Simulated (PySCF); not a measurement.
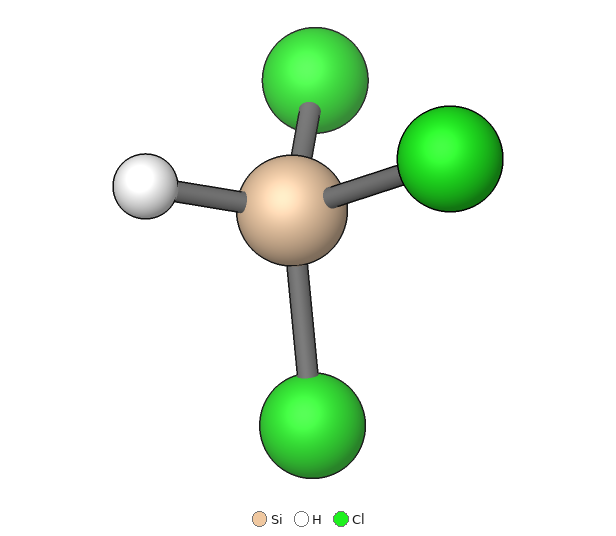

Computed geometry: PBE0-D4/def2-TZVP optimisation. No frequency run is at hand to confirm it as a minimum. Level of theory: RHF-CCSD(T), frozen core/def2-TZVPP, density fitting (PySCF 2.14.0).

What does the calculation give?

The species is Cl₃HSi.
- T1 diagnostic: 0.009

The CCSD(T)/def2-TZVPP run behind this (5 atoms in its input) took 3.7 min on 4 threads of Arm Neoverse V2. The host was shared with other jobs.
